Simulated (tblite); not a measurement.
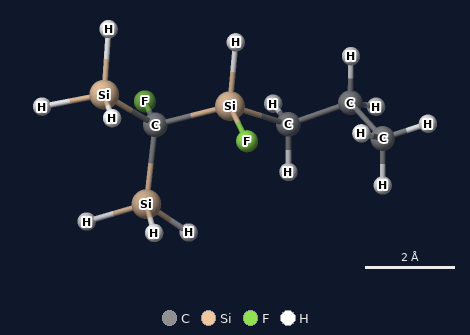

Figure 1. The input geometry (ball-and-stick view, seen at a tilt).

**Geometry relaxation, with input and output: C4H14F2Si3**

System: C4H14F2Si3.
Method: GFN2-xTB geometry optimisation, gas phase (tblite 0.8.0).

The program's output:
```
step      E/eV     max force
  0    -826.67510    3.682
  1    -827.07364    1.439
  2    -827.17805    0.431
  3    -827.20292    0.402
  4    -827.23123    0.484
  5    -827.24826    0.422
  6    -827.26015    0.231
  7    -827.26727    0.178
  8    -827.27287    0.155
  9    -827.27810    0.156
 10    -827.28187    0.134
 11    -827.28480    0.146
 12    -827.28807    0.154
 13    -827.29149    0.125
 14    -827.29404    0.114
 15    -827.29542    0.078
 16    -827.29621    0.051
 17    -827.29693    0.055
 18    -827.29782    0.074
 19    -827.29884    0.086
 20    -827.29987    0.067
 21    -827.30082    0.061
 22    -827.30173    0.081
 23    -827.30257    0.074
 24    -827.30321    0.051
 25    -827.30364    0.036
 26    -827.30364    0.036
 27    -827.30382    0.031
 28    -827.30435    0.032
 29    -827.30448    0.029
 30    -827.30482    0.029
 31    -827.30499    0.031
 32    -827.30522    0.029
 33    -827.30539    0.027
 34    -827.30553    0.025
 35    -827.30566    0.026
 36    -827.30582    0.031
 37    -827.30602    0.032
 38    -827.30621    0.028
 39    -827.30636    0.025
 40    -827.30649    0.024
 41    -827.30664    0.028
 42    -827.30679    0.025
 43    -827.30693    0.024
 44    -827.30708    0.028
 45    -827.30725    0.035
 46    -827.30743    0.034
 47    -827.30762    0.031
 48    -827.30779    0.033
 49    -827.30795    0.034
 50    -827.30810    0.032
 51    -827.30824    0.027
 52    -827.30836    0.028
 53    -827.30846    0.024
 54    -827.30855    0.028
 55    -827.30862    0.022
 56    -827.30869    0.016
 57    -827.30877    0.020
 58    -827.30886    0.019
 59    -827.30895    0.021
 60    -827.30904    0.021
 61    -827.30913    0.023
 62    -827.30924    0.024
 63    -827.30935    0.024
 64    -827.30947    0.025
 65    -827.30958    0.025
 66    -827.30969    0.025
 67    -827.30981    0.021
 68    -827.30994    0.023
 69    -827.31007    0.022
 70    -827.31018    0.022
 71    -827.31029    0.024
 72    -827.31042    0.026
 73    -827.31057    0.028
 74    -827.31070    0.023
 75    -827.31080    0.016
 76    -827.31087    0.017
 77    -827.31094    0.022
 78    -827.31102    0.024
 79    -827.31111    0.021
 80    -827.31118    0.017
 81    -827.31124    0.016
 82    -827.31129    0.018
 83    -827.31136    0.019
 84    -827.31143    0.014
 85    -827.31149    0.014
 86    -827.31153    0.015
 87    -827.31159    0.019
 88    -827.31165    0.018
 89    -827.31171    0.017
 90    -827.31177    0.019
 91    -827.31185    0.021
 92    -827.31197    0.030
 93    -827.31214    0.033
 94    -827.31229    0.025
 95    -827.31238    0.020
 96    -827.31245    0.022
 97    -827.31253    0.020
 98    -827.31270    0.028
 99    -827.31283    0.030
100    -827.31296    0.026
101    -827.31303    0.017
102    -827.31311    0.021
103    -827.31321    0.019
104    -827.31330    0.022
105    -827.31338    0.020
106    -827.31346    0.016
107    -827.31355    0.018
108    -827.31365    0.018
109    -827.31374    0.020
110    -827.31385    0.022
111    -827.31398    0.024
112    -827.31417    0.035
113    -827.31435    0.028
114    -827.31446    0.026
115    -827.31453    0.021
116    -827.31459    0.019
117    -827.31472    0.018
118    -827.31487    0.019
119    -827.31511    0.025
120    -827.31536    0.037
121    -827.31555    0.037
122    -827.31570    0.032
123    -827.31591    0.024
124    -827.31610    0.022
125    -827.31625    0.027
126    -827.31636    0.022
127    -827.31646    0.023
128    -827.31654    0.026
129    -827.31662    0.019
130    -827.31669    0.021
131    -827.31674    0.015
132    -827.31679    0.012
133    -827.31683    0.014
134    -827.31687    0.013
135    -827.31692    0.014
136    -827.31696    0.016
137    -827.31701    0.015
138    -827.31705    0.016
139    -827.31708    0.016
140    -827.31712    0.014
141    -827.31716    0.012
142    -827.31720    0.013
143    -827.31723    0.013
144    -827.31727    0.015
145    -827.31731    0.015
146    -827.31737    0.016
147    -827.31742    0.015
148    -827.31747    0.017
149    -827.31751    0.018
150    -827.31757    0.018
151    -827.31764    0.019
152    -827.31770    0.016
153    -827.31776    0.014
154    -827.31780    0.014
155    -827.31784    0.015
156    -827.31789    0.015
157    -827.31794    0.013
158    -827.31798    0.010
159    -827.31801    0.014
160    -827.31805    0.018
161    -827.31809    0.018
162    -827.31814    0.017
163    -827.31819    0.014
164    -827.31824    0.014
165    -827.31829    0.019
166    -827.31835    0.020
167    -827.31840    0.018
168    -827.31844    0.014
169    -827.31848    0.014
170    -827.31852    0.013
171    -827.31855    0.013
172    -827.31857    0.009
173    -827.31858    0.008
174    -827.31859    0.006
175    -827.31859    0.006
176    -827.31860    0.004
177    -827.31860    0.004
```

Trajectory as extended XYZ (Å, eV, eV/Å), 5 of the 12 frames kept, from step=0 to step=177:
```
23
Properties=species:S:1:pos:R:3:forces:R:3 step=0 energy=-826.67510
C     3.1351   -0.8346    0.8307   -0.5830   0.1310   0.2070
C     2.7185   -0.1065   -0.4582    0.4190  -0.2210   0.6230
C     1.2623   -0.3192   -0.8275   -0.4660   0.1290  -0.5110
Si   -0.0343    0.6205    0.1740    2.7760   0.6650   0.7680
F     0.0273    0.0350    1.6873   -0.2420   0.1620  -0.0680
C    -1.7278    0.4829   -0.4892    0.2940   0.1470   0.1160
F    -1.7186    0.8043   -1.8195   -0.0200   0.3820  -1.5940
Si   -2.3555   -1.1989   -0.2443   -1.4540  -3.3770   0.2040
Si   -2.7928    1.6339    0.4293   -2.0780   2.3990   1.5200
H     4.1986   -0.7229    1.0042    0.1160   0.0040  -0.0410
H     2.9002   -1.9032    0.7655    0.0640   0.2820  -0.0300
H     2.6079   -0.4260    1.7073    0.1370  -0.1490  -0.4050
H     3.3412   -0.4992   -1.2533    0.1570  -0.0930  -0.3100
H     2.9612    0.9557   -0.3592   -0.1970  -0.0540   0.0080
H     1.1267    0.0236   -1.8676    0.0910  -0.2680   0.1910
H     1.0185   -1.3855   -0.8064    0.1890   0.0300  -0.0950
H     0.4152    2.0337    0.2427   -0.1850  -0.2830   0.1490
H    -3.7185   -1.3730   -0.8379    0.4540   0.1990   0.1510
H    -1.4999   -2.2078   -0.9167   -0.0890   0.2440   0.0590
H    -2.4622   -1.6045    1.1843    0.1220   0.3120  -0.4140
H    -2.3473    3.0527    0.2884    0.0030  -0.4650  -0.0430
H    -2.8719    1.3514    1.8861    0.1950  -0.0710  -0.4550
H    -4.1888    1.6145   -0.0681    0.2990  -0.1050  -0.0290
23
Properties=species:S:1:pos:R:3:forces:R:3 step=48 energy=-827.30779
C     3.1085   -0.8122    0.8275    0.0040  -0.0010   0.0180
C     2.7584   -0.1518   -0.4985    0.0130  -0.0060  -0.0050
C     1.2820   -0.3216   -0.8613    0.0020  -0.0080  -0.0040
Si    0.0860    0.6603    0.2300    0.0010   0.0160  -0.0010
F     0.0676    0.1062    1.7568   -0.0180   0.0000  -0.0040
C    -1.7243    0.4668   -0.3453   -0.0050  -0.0070   0.0060
F    -1.7386    0.8042   -1.7392    0.0080   0.0080   0.0020
Si   -2.3866   -1.3352   -0.2604   -0.0050  -0.0210   0.0010
Si   -2.8977    1.7386    0.4834   -0.0140   0.0020   0.0020
H     4.1618   -0.6697    1.0571    0.0220  -0.0020  -0.0050
H     2.9098   -1.8808    0.7854   -0.0080  -0.0080  -0.0130
H     2.5220   -0.3908    1.6376   -0.0190   0.0250   0.0090
H     3.3738   -0.5949   -1.2856    0.0090  -0.0100  -0.0210
H     3.0036    0.9113   -0.4526   -0.0020   0.0030   0.0060
H     1.1370   -0.0018   -1.8948    0.0000  -0.0040  -0.0080
H     1.0337   -1.3844   -0.8322    0.0070  -0.0150   0.0070
H     0.4963    2.0522    0.3795    0.0070   0.0180   0.0170
H    -3.7225   -1.3547   -0.8573   -0.0010   0.0020   0.0000
H    -1.5052   -2.2125   -1.0356   -0.0050   0.0050  -0.0080
H    -2.4285   -1.7391    1.1424    0.0070   0.0000   0.0020
H    -2.3801    3.0827    0.2224    0.0000  -0.0020   0.0000
H    -2.9404    1.4561    1.9153    0.0080   0.0010   0.0030
H    -4.2211    1.5978   -0.1229   -0.0120   0.0050  -0.0050
23
Properties=species:S:1:pos:R:3:forces:R:3 step=96 energy=-827.31245
C     3.1244   -0.7435    0.8533    0.0000   0.0050  -0.0020
C     2.7504   -0.1880   -0.5142    0.0050   0.0020   0.0040
C     1.2642   -0.3741   -0.8255    0.0070  -0.0020  -0.0110
Si    0.0861    0.6395    0.2598    0.0020   0.0000  -0.0020
F     0.0292    0.0689    1.7797   -0.0020  -0.0130  -0.0010
C    -1.7201    0.4842   -0.3462    0.0000  -0.0010  -0.0030
F    -1.7107    0.8673   -1.7291   -0.0030  -0.0040   0.0030
Si   -2.3804   -1.3220   -0.3308    0.0070   0.0000  -0.0020
Si   -2.9042    1.7390    0.4950    0.0110  -0.0120   0.0000
H     4.1946   -0.6480    1.0237   -0.0050  -0.0010   0.0050
H     2.8580   -1.7967    0.9182    0.0140   0.0110   0.0020
H     2.6002   -0.2123    1.6430   -0.0040   0.0010  -0.0120
H     3.3428   -0.6979   -1.2796   -0.0120  -0.0060   0.0090
H     3.0030    0.8735   -0.5604    0.0040  -0.0010   0.0120
H     1.0904   -0.0965   -1.8666   -0.0060  -0.0020  -0.0140
H     1.0242   -1.4369   -0.7475   -0.0160   0.0010   0.0150
H     0.5280    2.0175    0.4425   -0.0010   0.0150  -0.0080
H    -3.7703   -1.3175   -0.7896   -0.0030   0.0060   0.0010
H    -1.5774   -2.1209   -1.2592    0.0060  -0.0030  -0.0100
H    -2.2756   -1.8339    1.0327   -0.0100   0.0020   0.0050
H    -2.4026    3.0862    0.2181   -0.0060  -0.0050   0.0080
H    -2.9239    1.4592    1.9280    0.0010   0.0000   0.0000
H    -4.2350    1.5800   -0.0938    0.0110   0.0080   0.0030
23
Properties=species:S:1:pos:R:3:forces:R:3 step=128 energy=-827.31654
C     3.1336   -0.6355    0.8926   -0.0060  -0.0030  -0.0030
C     2.7450   -0.2360   -0.5244    0.0050  -0.0040   0.0080
C     1.2575   -0.4646   -0.8018    0.0040   0.0000  -0.0020
Si    0.0858    0.6163    0.2241    0.0110   0.0020  -0.0050
F     0.0117    0.0832    1.7574    0.0010   0.0020  -0.0070
C    -1.7257    0.4925   -0.3708    0.0070   0.0160   0.0010
F    -1.7326    0.9414   -1.7327   -0.0050   0.0030   0.0000
Si   -2.4075   -1.3032   -0.4294    0.0060  -0.0060   0.0050
Si   -2.8715    1.7162    0.5643   -0.0060   0.0080   0.0050
H     4.1995   -0.4881    1.0524   -0.0030   0.0040   0.0020
H     2.9023   -1.6840    1.0676    0.0030  -0.0020  -0.0080
H     2.5882   -0.0445    1.6228    0.0100   0.0150   0.0000
H     3.3357   -0.8243   -1.2326   -0.0090   0.0080  -0.0020
H     2.9906    0.8162   -0.6877   -0.0120  -0.0210   0.0090
H     1.0695   -0.2783   -1.8608   -0.0070  -0.0080   0.0050
H     1.0282   -1.5186   -0.6266   -0.0030   0.0060  -0.0040
H     0.5464    1.9946    0.3578    0.0050  -0.0040   0.0030
H    -3.8186   -1.2567   -0.8159   -0.0010  -0.0010  -0.0080
H    -1.6566   -2.0520   -1.4401    0.0040   0.0020   0.0050
H    -2.2492   -1.8909    0.8987   -0.0030  -0.0040  -0.0030
H    -2.3493    3.0710    0.3761    0.0040  -0.0070   0.0020
H    -2.8748    1.3385    1.9746   -0.0080   0.0030  -0.0030
H    -4.2133    1.6338   -0.0140    0.0050  -0.0100  -0.0010
23
Properties=species:S:1:pos:R:3:forces:R:3 step=177 energy=-827.31860
C     3.1549   -0.5745    0.8911   -0.0010  -0.0010   0.0000
C     2.7272   -0.2824   -0.5402   -0.0010   0.0000  -0.0010
C     1.2330   -0.5266   -0.7597   -0.0020   0.0010   0.0010
Si    0.0910    0.6187    0.2287    0.0000   0.0000   0.0000
F     0.0132    0.1265    1.7752    0.0000   0.0000  -0.0010
C    -1.7223    0.5147   -0.3641    0.0020  -0.0020   0.0000
F    -1.7298    1.0148   -1.7086    0.0000   0.0000   0.0020
Si   -2.3967   -1.2800   -0.4969   -0.0010   0.0000   0.0010
Si   -2.8769    1.6982    0.6113    0.0010  -0.0010  -0.0020
H     4.2261   -0.4255    1.0075    0.0000   0.0020   0.0010
H     2.9207   -1.6038    1.1534    0.0000  -0.0020   0.0020
H     2.6372    0.0786    1.5883    0.0010   0.0020   0.0000
H     3.2975   -0.9221   -1.2195    0.0000   0.0020  -0.0020
H     2.9667    0.7542   -0.7869    0.0010  -0.0020  -0.0020
H     1.0141   -0.4126   -1.8229    0.0020   0.0000   0.0020
H     1.0078   -1.5655   -0.5067    0.0010   0.0000  -0.0010
H     0.5791    1.9905    0.3195    0.0000  -0.0020   0.0010
H    -3.7919   -1.2246   -0.9361    0.0000   0.0020  -0.0010
H    -1.6083   -2.0002   -1.5000   -0.0020   0.0000   0.0030
H    -2.2849   -1.9077    0.8178    0.0000   0.0020  -0.0010
H    -2.3426    3.0562    0.4970   -0.0020   0.0000   0.0010
H    -2.9137    1.2558    2.0019    0.0000   0.0000  -0.0010
H    -4.2061    1.6440    0.0017    0.0010  -0.0010  -0.0010
```

This output came from the following input.

Input file:
```
{"job": {"xc": "GFN2-xTB", "basis": "xTB", "kind": "relax"}, "charge": 0, "multiplicity": 1}
C      3.135100    -0.834600     0.830700
C      2.718500    -0.106500    -0.458200
C      1.262300    -0.319200    -0.827500
Si    -0.034300     0.620500     0.174000
F      0.027300     0.035000     1.687300
C     -1.727800     0.482900    -0.489200
F     -1.718600     0.804300    -1.819500
Si    -2.355500    -1.198900    -0.244300
Si    -2.792800     1.633900     0.429300
H      4.198600    -0.722900     1.004200
H      2.900200    -1.903200     0.765500
H      2.607900    -0.426000     1.707300
H      3.341200    -0.499200    -1.253300
H      2.961200     0.955700    -0.359200
H      1.126700     0.023600    -1.867600
H      1.018500    -1.385500    -0.806400
H      0.415200     2.033700     0.242700
H     -3.718500    -1.373000    -0.837900
H     -1.499900    -2.207800    -0.916700
H     -2.462200    -1.604500     1.184300
H     -2.347300     3.052700     0.288400
H     -2.871900     1.351400     1.886100
H     -4.188800     1.614500    -0.068100
```

The first line tells a small driver script what to run in tblite; the rest is the geometry in Å.

Launch command:
```bash
OMP_NUM_THREADS=1 python <driver script> task.json out
```

Key numbers:

- outcome: converged
- total energy: −827.3186 eV
- hardware: 1 CPU thread, shared host
- wall time: 3.1 s
- peak memory: 0.98 GiB

Hardware used: one thread of Arm Neoverse N1. The machine was shared with other jobs.
